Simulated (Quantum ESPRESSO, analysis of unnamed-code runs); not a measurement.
# Vibrations at H_i in SiO2 (P4_2/mnm) from displaced atoms (Quantum ESPRESSO)

Aim: the highest vibrational modes at H_i in SiO2 (P4_2/mnm), charge +1, from forces under small displacements. Model: a cell of 96 host atoms with 1 H put in.

Calculated with Quantum ESPRESSO 7.5; Quantum ESPRESSO plane-wave DFT, PBEsol, GBRV 1.5 PBEsol potentials; relaxation and finite-displacement force constants of a defect supercell.

## (1) Starting point

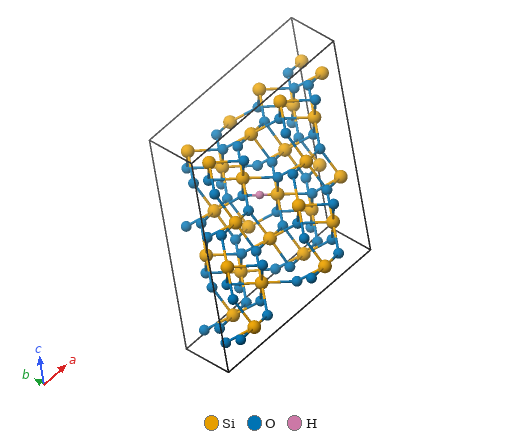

The cell as given, slightly off an axis (silicon orange, oxygen blue, hydrogen pink).

The cell holds 97 atoms: 32 Si, 64 O and 1 H. Its edges and angles: a = 9.957 Å, b = 9.957 Å, c = 11.868 Å, α = 53.4°, β = 53.4°, γ = 73.2°. It derives from SiO2. Nearest the centre at fractional (0.639, 0.736, 0.312): H97 at 0.03 Å, O81 at 0.88 Å, Si74 at 0.88 Å, O83 at 1.83 Å, O80 at 2.01 Å, O78 at 2.02 Å, Si85 at 2.10 Å, O82 at 2.11 Å. The cell carries charge +1.

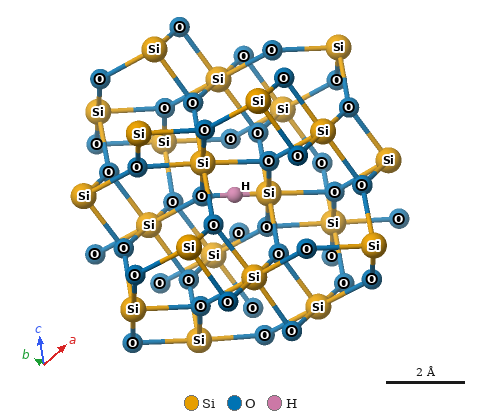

The atoms within 5 Å of the centre.

The host's cell was relaxed beforehand at this level; the supercell's shortest repeat is 10.0 Å, and it is sampled at the zone centre.

## (2) Relaxation

Harmonic modes want a structure without forces; the start is slightly displaced and has no symmetry.

pw.in

```
&CONTROL
  calculation = 'relax'
  prefix = 'pwscf'
  outdir = './tmp'
  pseudo_dir = './pseudo'
  tprnfor = .true.
  disk_io = 'low'
  nstep = 90
  forc_conv_thr = 0.00047
  etot_conv_thr = 0.0001
/
&SYSTEM
  ibrav = 0
  nat = 97
  ntyp = 3
  ecutwfc = 45
  ecutrho = 360
  nbnd = 264
  occupations = 'smearing'
  smearing = 'fd'
  degauss = 0.00073499
  tot_charge = 1
  nosym = .true.
/
&ELECTRONS
  conv_thr = 1d-07
  electron_maxstep = 100
  mixing_beta = 0.5
/
&IONS
  ion_dynamics = 'bfgs'
/
ATOMIC_SPECIES
Si    28.0850 si_pbesol_v1.uspp.F.UPF
O     15.9990 o_pbesol_v1.2.uspp.F.UPF
H      1.0080 h_pbesol_v1.4.uspp.F.UPF
CELL_PARAMETERS angstrom
   0.0000000000    8.3921798998    5.3582623875
   8.3921798998    0.0000000000    5.3582623875
   8.3921798998    8.3921798998    0.0000000000
ATOMIC_POSITIONS angstrom
Si     0.0000184523    0.0044811831   -0.0041120678
Si     4.1827310723    4.1892698881    2.6642564954
[... 2 atom lines left out ...]
O      1.2856905722    1.2701523378   -0.0004387773
[... 13 atom lines left out ...]
O      7.1052388095    7.1183141953   -0.0009977598
[... 2 atom lines left out ...]
O      9.1883075984    7.5695547593    4.0157538510
[... 1 atom line left out ...]
O      7.5663246478    9.2158190676    3.9888104939
[... 3 atom lines left out ...]
Si    10.4856696689    6.2994237608    6.6960164277
O      5.4772400449    1.2673983513    2.6789583717
O      9.6696355399    5.4976912250    5.3680587150
O      7.1077083871    2.9220063068    2.6740331505
[... 4 atom lines left out ...]
O      7.5688851295    5.0131066256    6.7052231838
[... 7 atom lines left out ...]
O     11.3155115688    7.0953880858    5.3699472538
[... 3 atom lines left out ...]
O     11.7661908542    9.2053476601    6.6859285383
[... 2 atom lines left out ...]
Si     2.0876289220    6.2892346459    4.0102933249
Si     6.2942543113   10.4845958721    6.6933291586
O      1.2634307382    5.4680966194    2.7039420570
[... 1 atom line left out ...]
O      2.9330896744    7.0862601768    2.6760033660
[... 2 atom lines left out ...]
O      5.0168473288    7.5701548230    6.6956844363
O      3.3655304215    9.1878739749    4.0387297685
[... 1 atom line left out ...]
Si     4.1894727718    8.3845604852    2.6885824326
[... 9 atom lines left out ...]
O      7.5780582025   13.4148013783    3.9940398304
[... 2 atom lines left out ...]
Si     8.3694774837    8.3896800770    8.0228179509
Si     6.2694827050    6.3017201409    6.6969070050
Si    10.4963228028   10.4753854506    9.3670882963
[... 1 atom line left out ...]
O      9.6645446390    9.6816302526    8.0424899201
O      7.1384479561    7.0871787056    5.3715809232
O      7.1067282219    7.1078600954    8.0156456239
O      9.1992126091    7.5893922422    6.6965908088
O      9.2073313318    7.5738835331    9.3942777243
O      7.5779221948    9.1731092812    6.6874468961
O      7.5487123342    9.1573439400    9.3690074479
Si     8.4121832975    8.3928866984    5.3406742019
[... 1 atom line left out ...]
Si    10.4909448634   10.4894229479    6.6984039883
Si    14.6983959093   14.6946033341    9.3801947486
O      9.6606462329    9.6839558897    5.3479986813
[... 7 atom lines left out ...]
H      8.7907879842    7.9794016419    7.3403594577
K_POINTS gamma
```

Run with:

```sh
$ OMP_NUM_THREADS=1 mpirun -n 4 pw.x -in pw.in > pw.out
```

Output:

```text
[shortened: banners, details of potentials and solvers, and blank lines are left out]
     gamma-point specific algorithms are used
     one sub-group per band group will be used
     scalapack distributed-memory algorithm (size of sub-group:  2*  2 procs)
     bravais-lattice index     =            0
     lattice parameter (alat)  =      18.8158  a.u.
     unit-cell volume          =    5093.3104 (a.u.)^3
     number of atoms/cell      =           97
     number of atomic types    =            3
     number of electrons       =       512.00
     number of Kohn-Sham states=          264
     kinetic-energy cutoff     =      45.0000  Ry
     charge density cutoff     =     360.0000  Ry
     scf convergence threshold =      1.0E-07
     mixing beta               =       0.5000
     number of iterations used =            8  plain     mixing
     energy convergence thresh.=      1.0E-04
     force convergence thresh. =      4.7E-04
     Exchange-correlation= SLA  PW   PSX  PSC
                           (   1   4  10   8   0   0   0)
     nstep                     =           90
     crystal axes: (cart. coord. in units of alat)
               a(1) = (   0.000000   0.842852   0.538146 )
               a(2) = (   0.842852   0.000000   0.538146 )
               a(3) = (   0.842852   0.842852   0.000000 )
     PseudoPot. # 1 for Si read from file:
     si_pbesol_v1.uspp.F.UPF
     Pseudo is Ultrasoft + core correction, Zval =  4.0
[...]
PseudoPot. # 2 for O  read from file:
     o_pbesol_v1.2.uspp.F.UPF
     Pseudo is Ultrasoft + core correction, Zval =  6.0
[...]
PseudoPot. # 3 for H  read from file:
     h_pbesol_v1.4.uspp.F.UPF
     Pseudo is Ultrasoft, Zval =  1.0
     atomic species   valence    mass     pseudopotential
     Si                4.00    28.08500     Si( 1.00)
     O                 6.00    15.99900     O ( 1.00)
     H                 1.00     1.00800     H ( 1.00)
     No symmetry found
     site n.     atom                  positions (alat units)
         1        Si     tau(   1) = (   0.0000019   0.0004501  -0.0004130  )
         2        Si     tau(   2) = (   0.4200841   0.4207408   0.2675792  )
         3        Si     tau(   3) = (   0.2108035   0.2127319   0.1337950  )
         4        Si     tau(   4) = (   0.6312039   0.6328766   0.4041473  )
[...]
number of k points=     1  Fermi-Dirac smearing, width (Ry)=  0.0007
                       cart. coord. in units 2pi/alat
        k(    1) = (   0.0000000   0.0000000   0.0000000), wk =   2.0000000
     Dense  grid:   293747 G-vectors     FFT dimensions: ( 120, 120, 135)
     Smooth grid:   103830 G-vectors     FFT dimensions: (  81,  81,  96)
     Check: negative core charge=   -0.000001
     starting charge     512.9792, renormalised to     512.0000
     Self-consistent Calculation
     iteration #  1     ecut=    45.00 Ry     beta= 0.50
     total energy              =   -2374.34943633 Ry
     estimated scf accuracy    <      18.03471083 Ry
     iteration #  2     ecut=    45.00 Ry     beta= 0.50
     total energy              =   -2379.42709331 Ry
     estimated scf accuracy    <       1.20720415 Ry
     iteration #  3     ecut=    45.00 Ry     beta= 0.50
     total energy              =   -2379.47145675 Ry
     estimated scf accuracy    <       0.17179421 Ry
[...]
[... 299 further cycles ...]
[...]
estimated scf accuracy    <       0.00000018 Ry
     iteration #  4     ecut=    45.00 Ry     beta= 0.50
     total energy              =   -2380.62765929 Ry
     estimated scf accuracy    <       0.00000002 Ry
     iteration #  5     ecut=    45.00 Ry     beta= 0.50
     total energy              =   -2380.62765929 Ry
     estimated scf accuracy    <          1.2E-09 Ry
     iteration #  6     ecut=    45.00 Ry     beta= 0.50
     End of self-consistent calculation
          k = 0.0000 0.0000 0.0000 ( 12937 PWs)   bands (ev):
   -12.2597 -11.5958 -10.9940 -10.8475 -10.8190 -10.8039 -10.7962 -10.7642
   -10.7272 -10.7025 -10.6904 -10.6859 -10.6762 -10.3954 -10.3182  -9.9040
    -9.4710  -9.3980  -9.3190  -9.3085  -9.2790  -9.2771  -9.2406  -9.2312
    -9.2184  -9.2146  -9.1157  -9.1084  -9.1080  -9.0803  -9.0303  -8.9622
[...]
the Fermi energy is    14.0892 ev
!    total energy              =   -2380.62765929 Ry
     estimated scf accuracy    <          4.6E-11 Ry
     smearing contrib. (-TS)   =       0.00000000 Ry
     internal energy E=F+TS    =   -2380.62765929 Ry
     The total energy is F=E-TS. E is the sum of the following terms:
     one-electron contribution =    -238.47167494 Ry
     hartree contribution      =     510.75102117 Ry
     xc contribution           =    -614.57015495 Ry
     ewald contribution        =   -2038.33685057 Ry
     convergence has been achieved in   6 iterations
     Forces acting on atoms (cartesian axes, Ry/au):
     atom    1 type  1   force =     0.00002159   -0.00045369   -0.00011278
     atom    2 type  1   force =     0.00011461    0.00004256   -0.00021125
     atom    3 type  1   force =    -0.00007546    0.00008747    0.00001645
     atom    4 type  1   force =    -0.00018550   -0.00003918    0.00015144
[...]
Total force =     0.003084     Total SCF correction =     0.000017
     Energy error            =      2.4E-05 Ry
     Gradient error          =      5.5E-04 Ry/Bohr
     number of scf cycles    =  48
     number of bfgs steps    =  46
     energy             old  =   -2380.6276355439 Ry
     energy             new  =   -2380.6276592909 Ry
     CASE: energy            _new < energy            _old
     new trust radius        =       0.0022608185 bohr
     new conv_thr            =       0.0000000010 Ry
ATOMIC_POSITIONS (angstrom)
Si              -0.0028002973        0.0195363410       -0.0029679805
Si               4.1932116704        4.2147182024        2.6711185558
Si               2.1048475108        2.1020552950        1.3346815112
Si               6.2931959649        6.3081913594        4.0093204007
[...]
Check: negative core charge=   -0.000001
     Self-consistent Calculation
     iteration #  1     ecut=    45.00 Ry     beta= 0.50
     total energy              =   -2380.62767119 Ry
     estimated scf accuracy    <       0.00000778 Ry
     iteration #  2     ecut=    45.00 Ry     beta= 0.50
     total energy              =   -2380.62767163 Ry
     estimated scf accuracy    <       0.00000092 Ry
     iteration #  3     ecut=    45.00 Ry     beta= 0.50
     total energy              =   -2380.62767176 Ry
     estimated scf accuracy    <       0.00000009 Ry
     iteration #  4     ecut=    45.00 Ry     beta= 0.50
     total energy              =   -2380.62767178 Ry
     estimated scf accuracy    <       0.00000001 Ry
     iteration #  5     ecut=    45.00 Ry     beta= 0.50
     End of self-consistent calculation
          k = 0.0000 0.0000 0.0000 ( 12937 PWs)   bands (ev):
   -12.2594 -11.5950 -10.9939 -10.8476 -10.8191 -10.8042 -10.7963 -10.7641
   -10.7272 -10.7023 -10.6904 -10.6857 -10.6764 -10.3952 -10.3184  -9.9034
    -9.4711  -9.3980  -9.3190  -9.3087  -9.2789  -9.2767  -9.2406  -9.2311
    -9.2183  -9.2149  -9.1160  -9.1084  -9.1079  -9.0805  -9.0305  -8.9618
[...]
the Fermi energy is    14.0890 ev
!    total energy              =   -2380.62767178 Ry
     estimated scf accuracy    <          5.7E-10 Ry
     smearing contrib. (-TS)   =       0.00000000 Ry
     internal energy E=F+TS    =   -2380.62767178 Ry
     The total energy is F=E-TS. E is the sum of the following terms:
     one-electron contribution =    -238.46949301 Ry
     hartree contribution      =     510.75004857 Ry
     xc contribution           =    -614.56996371 Ry
     ewald contribution        =   -2038.33826363 Ry
     convergence has been achieved in   5 iterations
     Forces acting on atoms (cartesian axes, Ry/au):
     atom    1 type  1   force =     0.00000990   -0.00027583   -0.00009229
     atom    2 type  1   force =    -0.00011338    0.00005973   -0.00007956
     atom    3 type  1   force =    -0.00004036    0.00006767   -0.00004427
     atom    4 type  1   force =    -0.00019962    0.00004312    0.00012839
[...]
Total force =     0.001898     Total SCF correction =     0.000032
     Energy error            =      1.2E-05 Ry
     Gradient error          =      3.2E-04 Ry/Bohr
     bfgs converged in  49 scf cycles and  47 bfgs steps
     (criteria: energy <  1.0E-04 Ry, force <  4.7E-04 Ry/Bohr)
     End of BFGS Geometry Optimization
     Final energy             =   -2380.6276717800 Ry
Begin final coordinates
ATOMIC_POSITIONS (angstrom)
Si              -0.0028002973        0.0195363410       -0.0029679805
Si               4.1932116704        4.2147182024        2.6711185558
Si               2.1048475108        2.1020552950        1.3346815112
Si               6.2931959649        6.3081913594        4.0093204007
[...]
End final coordinates
   JOB DONE.
```

The job ended after 45 min (4 MPI ranks of Arm Neoverse V1, shared host; peak memory 2.1 GiB; 3 h of CPU time).

The steps of the relaxation (22 of 49):

```csv
step,energy less that of the first step (eV)
0,0.0000
2,-5.3767
5,-11.7649
7,-12.3358
9,-12.7212
11,-12.9905
14,-13.3339
16,-13.6113
18,-13.9593
21,-14.4120
23,-14.5794
25,-14.7017
27,-14.7946
30,-14.9270
32,-14.9737
34,-15.0102
37,-15.0775
39,-15.1441
41,-15.1922
43,-15.2051
46,-15.2090
48,-15.2095
```

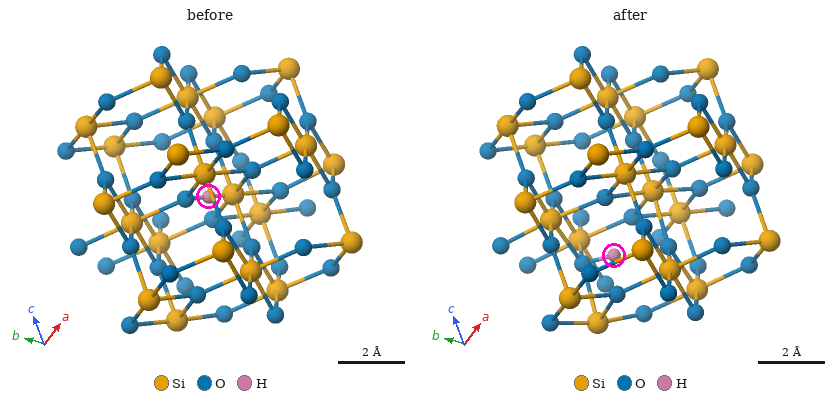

Before and after: the atoms that start within 5 Å of the centre. H97, which moves most, is ringed if it is among them.

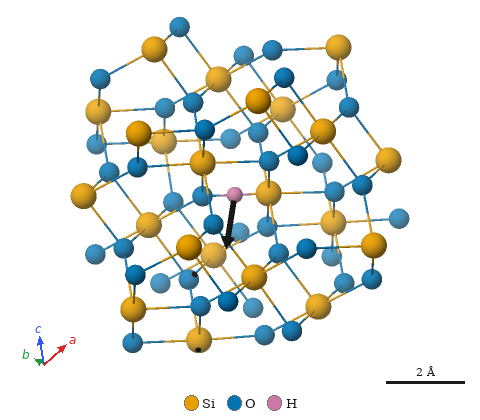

Displacements in the relaxation near the centre, scaled; the longest in the cell stands for 1.91 Å.

The atoms that moved most (Å):

```csv
atom,dx,dy,dz,length
H97,-0.070,-1.783,0.690,1.914
O53,-0.103,0.124,-0.033,0.165
Si49,-0.085,-0.110,-0.027,0.142
Si51,0.063,0.068,0.053,0.107
Si28,0.058,0.057,-0.059,0.100
Si74,0.041,0.089,0.006,0.099
O80,0.076,-0.035,0.014,0.085
O84,0.028,0.065,-0.001,0.071
```

From the first step to the last the energy fell by 15.209 eV, and the largest move was 1.91 Å (H97).

## (3) Displaced atoms

Forces at +u and −u give one row of force constants by a central difference; the threshold is tighter, since small differences of forces are read.

5 atoms, the light atom and those nearest to it (O53, O80, O81, O82 and H97) are moved by ±0.015 Å along x, y and z, one at a time: 30 runs. The first:

pw.in

```
&CONTROL
  calculation = 'scf'
  prefix = 'pwscf'
  outdir = './tmp'
  pseudo_dir = './pseudo'
  tprnfor = .true.
  disk_io = 'low'
/
&SYSTEM
  ibrav = 0
  nat = 97
  ntyp = 3
  ecutwfc = 45
  ecutrho = 360
  nbnd = 264
  occupations = 'smearing'
  smearing = 'fd'
  degauss = 0.00073499
  tot_charge = 1
  nosym = .true.
/
&ELECTRONS
  conv_thr = 2d-09
  electron_maxstep = 100
  mixing_beta = 0.5
  startingpot = 'file'
  startingwfc = 'file'
/
ATOMIC_SPECIES
Si    28.0850 si_pbesol_v1.uspp.F.UPF
O     15.9990 o_pbesol_v1.2.uspp.F.UPF
H      1.0080 h_pbesol_v1.4.uspp.F.UPF
CELL_PARAMETERS angstrom
   0.0000000000    8.3921798998    5.3582623875
   8.3921798998    0.0000000000    5.3582623875
   8.3921798998    8.3921798998    0.0000000000
ATOMIC_POSITIONS angstrom
Si    -0.0028002973    0.0195363410   -0.0029679805
Si     4.1932116704    4.2147182024    2.6711185558
[... 71 atom lines left out ...]
Si     8.4104762225    8.4791179441    8.0291579806
[... 3 atom lines left out ...]
O      9.6791899137    9.7135925371    8.0289972602
[... 1 atom line left out ...]
O      7.1825073292    7.0729366147    8.0294311382
O      9.2280509489    7.6180472559    6.6894355156
[... 1 atom line left out ...]
O      7.5762093450    9.2219449158    6.6903252182
[... 13 atom lines left out ...]
H      8.7203653172    6.1959583671    8.0303466401
K_POINTS gamma
```

Output:

```text
[shortened: banners, details of potentials and solvers, and blank lines are left out]
[banner, memory and clock lines left out]
     gamma-point specific algorithms are used
     one sub-group per band group will be used
     bravais-lattice index     =            0
     lattice parameter (alat)  =      18.8158  a.u.
     unit-cell volume          =    5093.3104 (a.u.)^3
     number of atoms/cell      =           97
     number of atomic types    =            3
     number of electrons       =       512.00
     number of Kohn-Sham states=          264
     kinetic-energy cutoff     =      45.0000  Ry
     charge density cutoff     =     360.0000  Ry
     scf convergence threshold =      2.0E-09
     mixing beta               =       0.5000
     number of iterations used =            8  plain     mixing
     Exchange-correlation= SLA  PW   PSX  PSC
                           (   1   4  10   8   0   0   0)
     crystal axes: (cart. coord. in units of alat)
[...]
Check: negative core charge=   -0.000001
     The initial density is read from file :
     ./tmp/pwscf.save/charge-density
     Self-consistent Calculation
     iteration #  1     ecut=    45.00 Ry     beta= 0.50
     total energy              =   -2380.62260416 Ry
     estimated scf accuracy    <       0.02739842 Ry
     iteration #  2     ecut=    45.00 Ry     beta= 0.50
[...]
total energy              =   -2380.62737720 Ry
     estimated scf accuracy    <       0.00000001 Ry
     iteration #  8     ecut=    45.00 Ry     beta= 0.50
[...]
k = 0.0000 0.0000 0.0000 ( 12937 PWs)   bands (ev):
   -12.2517 -11.5787 -10.9948 -10.8472 -10.8200 -10.8048 -10.7943 -10.7638
[...]
the Fermi energy is    14.0919 ev
!    total energy              =   -2380.62737720 Ry
     estimated scf accuracy    <          1.2E-09 Ry
[...]
convergence has been achieved in   8 iterations
     Forces acting on atoms (cartesian axes, Ry/au):
     atom    1 type  1   force =     0.00010488   -0.00027372   -0.00006504
[...]
Total force =     0.025730     Total SCF correction =     0.000081
```

Wall time 61 s (4 MPI ranks); peak memory 1.8 GiB.

Force on H97 when it is itself moved (eV/Å):

```csv
move,Fx,Fy,Fz
−x,0.2895,-0.1606,-0.0050
+x,-0.3326,0.1943,-0.0043
−y,-0.1922,0.2421,-0.0043
+y,0.1621,-0.2299,-0.0049
−z,-0.0046,0.0016,0.0427
+z,-0.0039,0.0010,-0.0520
```

The 30 runs took 30 min together.

## (4) The modes

The force constants among the moved atoms are symmetrised, corrected on the diagonal by the sum over all atoms, weighted by the masses and diagonalised.

Frequencies (cm⁻¹): 391, 434, 458, 491, 513, 586, 600, 637, 643, 727, 731, 761, 963, 1299, 2948.

The highest, neighbours within 1.3 cm⁻¹ together:

```csv
mode (cm⁻¹),modes,mostly on,share
2948,1,H97,0.94
1299,1,H97,0.98
963,1,H97,0.88
761,1,4 O atoms,1.00
731,1,3 O atoms,0.97
727,1,4 O atoms,1.00
643,1,3 O atoms,0.97
637,1,3 O atoms,0.97
```

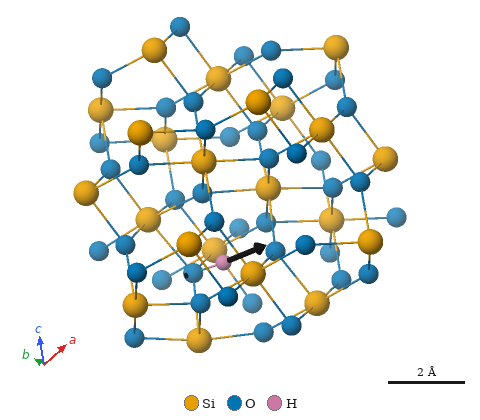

Displacements in the mode at 2948 cm⁻¹; arrows are exaggerated.

With one mass changed (modes that lie mostly on that atom and can be followed):

```csv
atom,new mass (u),mode (cm⁻¹),with the new mass (cm⁻¹),old over new
H97,2.014,2948,2148,1.372
H97,2.014,1299,933,1.393
```

## (5) What came out

- atoms displaced: 5
- highest modes: 2948, 1299, 963, 761 cm⁻¹
- highest mode lies on: H97, share 0.94

The highest mode lies at 2948 cm⁻¹, with a share of 0.94 on H97. In the relaxed cell the nearest neighbours of H97 are O53 at 1.03 Å, O80 at 1.77 Å and O82 at 2.02 Å. A mass of 2.01 u on H97 moves the 2948 cm⁻¹ mode to 2148 cm⁻¹, a ratio of 1.372 against 1.414 for the atom alone on a fixed wall. The host's spectrum isn't part of this session; modes inside it are discrete here only because the other atoms are held. The runs told in this session's steps took 76 min of wall time together, on 4 MPI ranks. Limits: harmonic modes at zero temperature, one cell at the zone centre, and PBEsol's own bond lengths, which move frequencies by a few per cent; hydrogen in a bridge or a short hydrogen bond is strongly anharmonic, and modes on the outer displaced atoms depend on the cut.

[Logs are printed without paths, hosts, clocks, repeated set-up lines and the standing remarks that a program may print on its own settings, such as how far it seeks lower states.]

[Hosts, paths, dates, database ids (printed as entryN), source tags and the programs' standing remarks are cut or masked in the printed files.]
